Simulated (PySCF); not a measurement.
# C₃H₁₂Si₄ (SMILES C/C=C/[SiH]1[SiH2][SiH2][SiH2]1): what the fields show

The calculation's input:

```
{"job": {"kind": "nmr", "xc": "PBE0", "basis": "pcSseg-1"}, "charge": 0, "multiplicity": 1}
C      3.728005    -0.319701    -0.229310
C      2.460361     0.164120     0.392540
C      1.238699    -0.092755    -0.056641
Si    -0.365262     0.507412     0.710442
Si    -1.940245    -1.229322     1.039365
Si    -3.336074    -0.261680    -0.590356
Si    -1.819661     1.517832    -0.861980
H      4.354929     0.526203    -0.512803
H      3.526809    -0.921070    -1.113471
H      4.292500    -0.920006     0.484677
H      2.587646     0.772705     1.279666
H      1.146112    -0.705455    -0.947390
H      0.036417     1.301613     1.887398
H     -1.486819    -2.604597     0.788142
H     -2.519045    -1.323404     2.386636
H     -3.586738    -1.079801    -1.785142
H     -4.693775     0.096213    -0.158940
H     -1.299297     1.734896    -2.219353
H     -2.334366     2.846048    -0.500943
```

Run with:

```sh
OMP_NUM_THREADS=1 python probes_run.py task.json out
```

Geometry: GFN2-xTB.

Method: PySCF 2.14.0, PBE0/pcSseg-1, SCF density, gas phase, non-relativistic.

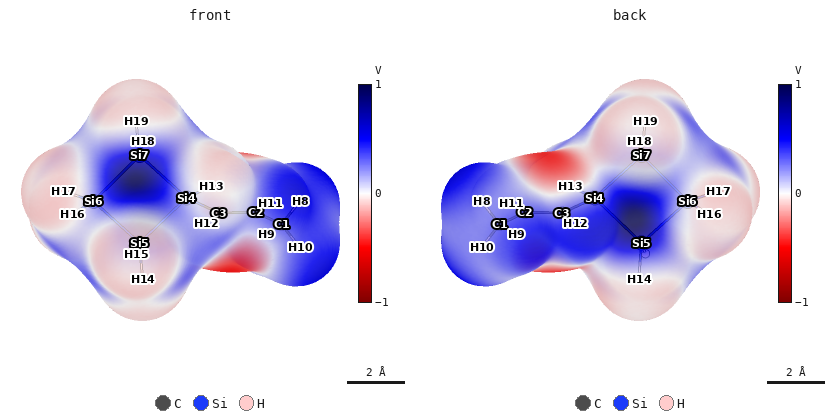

Figure 1. The electrostatic potential painted on the density surface at 0.001 e/bohr³, seen from the front and from behind; the colour scale runs from red (negative) to blue (positive).

Describe the electrostatic potential map.

Answer. The most negative region (about −0.5 V) lies over the π face of C2 and C3, the most positive (about +1.0 V) over Si4, Si5, Si6 and Si7.

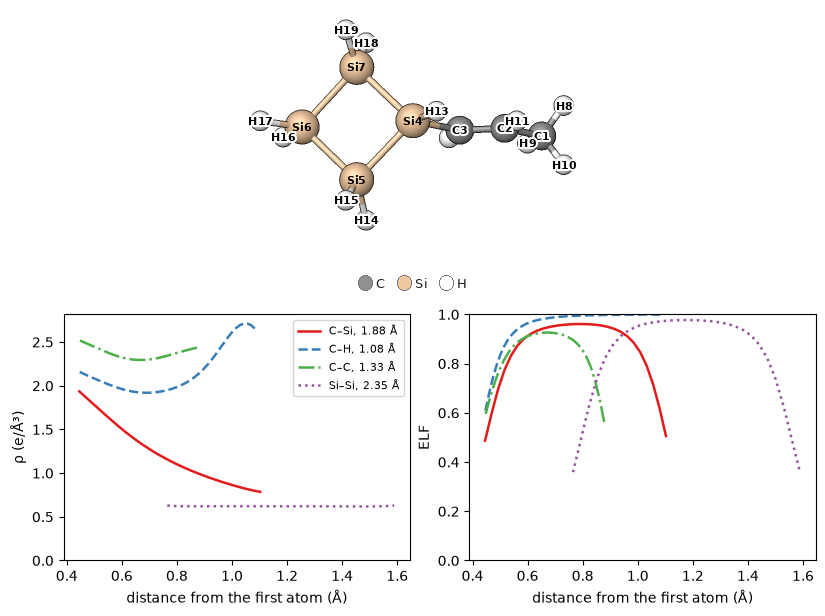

Figure 2. Total electron density and ELF along straight lines between neighbouring atoms. The curves leave out the atomic cores. The structure is drawn too.

What can be read from the curves?

Answer. C–Si (1.88 Å): ρ is about 0.93 e/Å³ halfway; the ELF peaks at about 0.95 between the atoms, as expected for a covalent bond.
C–H (1.08 Å): ρ is about 2 e/Å³ halfway; the ELF climbs to about 1 towards the hydrogen, as it does in any bond to H: a covalent bond by its length.
C–C (1.33 Å): ρ at the midpoint is about 2.3 e/Å³; the ELF peaks at about 0.95 between the atoms; a short, multiple covalent bond.
Si–Si (2.35 Å): the density is about 0.62 e/Å³ at the midpoint; the ELF peaks at about 1 between the atoms; a covalent bond.

Timing: the PBE0/pcSseg-1 NMR shielding run behind this (19 atoms in its input) took 59 s (wall time) on one thread of Arm Neoverse V1, with a peak memory of 0.92 GiB. The host was shared, so the time is rough.
